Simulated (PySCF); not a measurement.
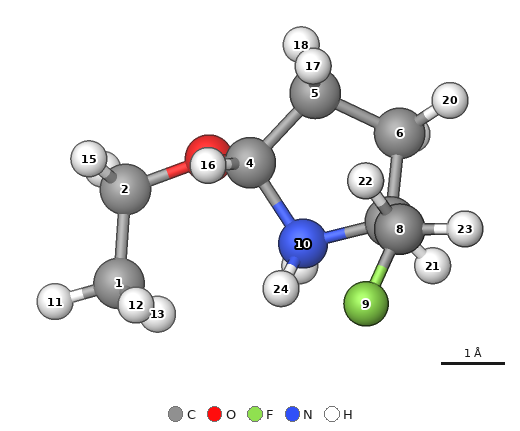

The structure (ball-and-stick view, seen at a tilt; atoms are numbered from 1 in the order of the input). Bond lengths as drawn: C–C 1.52 to 1.54 Å, C–F 1.37 Å, C–H 1.09 to 1.10 Å, C–N 1.49 to 1.55 Å, C–O 1.36 to 1.43 Å and H–N 1.03 Å.

**C7H15FNO (charge +1): NMR shielding calculation**

C7H15FNO, charge +1, computed with GIAO wB97X-D/6-31G* NMR shielding, non-relativistic, gas phase (PySCF 2.14.0).

The geometry comes from this level: GFN2-xTB. Figures and captions count atoms from 1; the log counts them from 0 in places.

Input file:
```
{"job": {"xc": "wB97X-D", "basis": "6-31G*", "kind": "nmr", "pop": false}, "charge": 1, "multiplicity": 1}
C      2.962167     0.791319    -0.272396
C      2.672412    -0.590079     0.298015
O      1.367701    -1.090507    -0.024366
C      0.295363    -0.490531     0.563103
C     -0.879619    -1.466141     0.730277
C     -1.877890    -1.136610    -0.381839
C     -1.721973     0.365400    -0.589349
C     -2.460997     1.207476     0.454694
F     -1.933296     2.473633     0.415945
N     -0.257552     0.584870    -0.414523
H      4.007750     1.025338    -0.096101
H      2.367206     1.566672     0.207913
H      2.793946     0.811299    -1.346940
H      3.346031    -1.328584    -0.137009
H      2.799515    -0.592390     1.385909
H      0.558305     0.017683     1.500127
H     -1.330013    -1.351773     1.713833
H     -0.509475    -2.485207     0.641649
H     -1.615724    -1.668125    -1.295862
H     -2.894725    -1.406907    -0.109659
H     -2.019904     0.694225    -1.588278
H     -2.318377     0.836306     1.473179
H     -3.526434     1.281505     0.226120
H     -0.079300     1.551850    -0.113927
H      0.243951     0.423422    -1.296696
```

The first line tells a small driver script what to run in PySCF; the rest is the geometry in Å.

Run as:
```bash
OMP_NUM_THREADS=1 python <driver script> task.json out
```

The program's output:
```
coarse grid: 20136 points
cycle   1  E = -505.1138690869  dE =  1.967e+00  |g| = 8.343e-01  |ddm| = 4.264e+00
cycle   2  E = -505.1029976502  dE =  1.087e-02  |g| = 9.510e-01  |ddm| = 1.471e+00
cycle   3  E = -505.2597350724  dE = -1.567e-01  |g| = 7.149e-02  |ddm| = 7.111e-01
cycle   4  E = -505.2606682300  dE = -9.332e-04  |g| = 3.436e-02  |ddm| = 8.534e-02
cycle   5  E = -505.2609276176  dE = -2.594e-04  |g| = 8.060e-03  |ddm| = 3.571e-02
cycle   6  E = -505.2609398569  dE = -1.224e-05  |g| = 2.655e-03  |ddm| = 8.935e-03
cycle   7  E = -505.2609412321  dE = -1.375e-06  |g| = 5.634e-04  |ddm| = 2.767e-03
final grid: 192840 points
cycle   8  E = -505.1856442317  dE = -1.778e-04  |g| = 1.083e-02  |ddm| = 4.402e-02
cycle   9  E = -505.1856461825  dE = -1.951e-06  |g| = 1.161e-02  |ddm| = 1.646e-02
cycle  10  E = -505.1856698758  dE = -2.369e-05  |g| = 8.938e-04  |ddm| = 8.006e-03
cycle  11  E = -505.1856700370  dE = -1.612e-07  |g| = 4.691e-04  |ddm| = 1.135e-03
cycle  12  E = -505.1856700859  dE = -4.891e-08  |g| = 9.567e-05  |ddm| = 5.067e-04
cycle  13  E = -505.1856700876  dE = -1.713e-09  |g| = 3.298e-05  |ddm| = 1.000e-04
cycle  14  E = -505.1856700879  dE = -2.337e-10  |g| = 6.426e-06  |ddm| = 3.850e-05
```

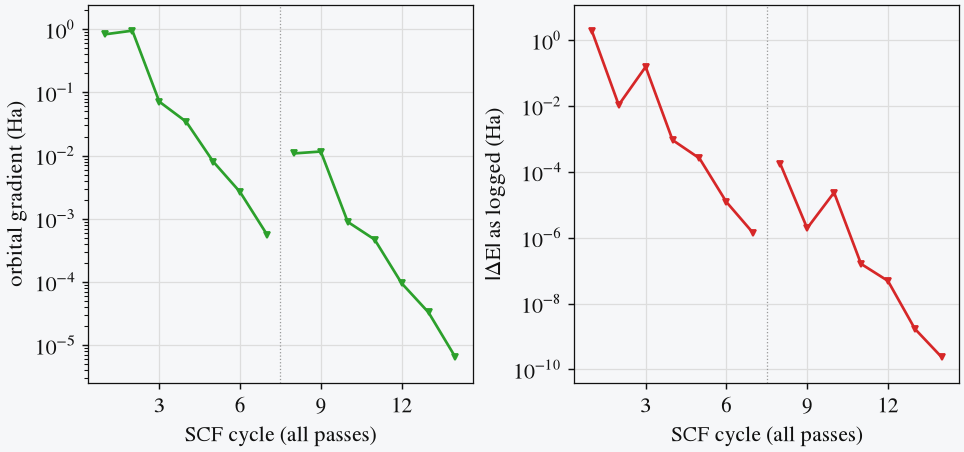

Convergence of the self-consistent field: orbital gradient and size of the energy change against the SCF cycle. The dotted line marks the change from a coarse to the final integration grid. The first 7 cycles use a coarse grid, the final grid takes over at cycle 8, and the field converges after 14 cycles in all.

```
converged SCF energy = -505.1856700879

GIAO shielding tensors (ppm)
atom      isotropic    diamagn.    paramagn.     s11        s22        s33       span
  0 C      179.960     250.163     -70.203    166.044    179.393    194.444     28.400
  1 C      129.069     238.079    -109.010     97.609    107.219    182.379     84.770
  2 O      249.000     392.982    -143.982    202.096    261.034    283.871     81.775
  3 C      100.165     243.486    -143.321     65.080    105.636    129.779     64.699
  4 C      164.788     247.329     -82.541    137.224    166.855    190.286     53.062
  5 C      171.797     247.115     -75.319    148.263    180.911    186.217     37.954
  6 C      136.338     243.045    -106.707    102.671    144.148    162.196     59.525
  7 C      120.276     243.703    -123.428     89.019    101.008    170.800     81.781
  8 F      436.697     472.793     -36.096    395.966    435.714    478.412     82.447
  9 N      177.161     328.414    -151.253    125.719    182.527    223.237     97.518
 10 H       30.774      28.057       2.716     26.536     27.500     38.285     11.749
 11 H       31.450      31.686      -0.237     27.605     31.935     34.810      7.205
 12 H       31.258      30.405       0.853     28.041     29.788     35.944      7.904
 13 H       27.893      28.021      -0.128     22.635     27.573     33.472     10.837
 14 H       28.430      28.202       0.228     23.163     28.607     33.521     10.358
 15 H       26.952      31.407      -4.454     24.793     27.104     28.960      4.167
 16 H       29.893      30.226      -0.333     25.827     27.859     35.992     10.165
 17 H       29.756      29.383       0.373     25.011     28.199     36.056     11.045
 18 H       29.872      29.766       0.106     25.383     27.564     36.670     11.286
 19 H       30.359      28.942       1.417     25.798     27.531     37.747     11.949
 20 H       28.197      29.140      -0.942     24.880     25.376     34.336      9.456
 21 H       27.897      29.255      -1.358     22.999     30.065     30.627      7.628
 22 H       27.265      26.908       0.357     22.646     27.439     31.710      9.063
 23 H       26.376      31.755      -5.378     19.124     27.270     32.735     13.611
 24 H       28.394      32.968      -4.574     21.957     27.309     35.916     13.959
```

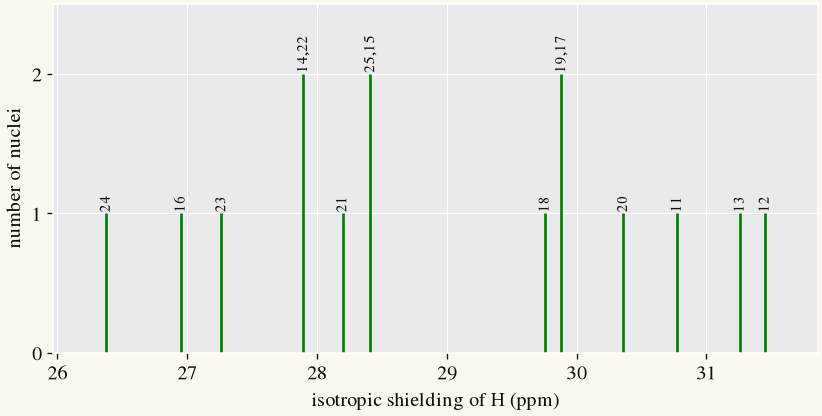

Isotropic shieldings of the hydrogen nuclei in this fixed geometry, labelled by atom number; shielding grows to the right, so chemical shift grows to the left. The least shielded is H24 (26.4 ppm), the most shielded H12 (31.4 ppm).

Summary:

| quantity | value |
| --- | --- |
| outcome | converged |
| total energy | −505.185670 hartree |
| HOMO | −14.19 eV |
| LUMO | −0.93 eV |
| isotropic shielding, C | 100.2 to 180.0 ppm |
| isotropic shielding, O | 249.0 ppm |
| isotropic shielding, F | 436.7 ppm |
| isotropic shielding, N | 177.2 ppm |
| isotropic shielding, H | 26.4 to 31.4 ppm |
| hardware | 1 CPU thread, shared host |
| wall time | 77 s |
| peak memory | 0.9 GiB |

Hardware used: one thread of Arm Neoverse N1. The machine was shared with other jobs.
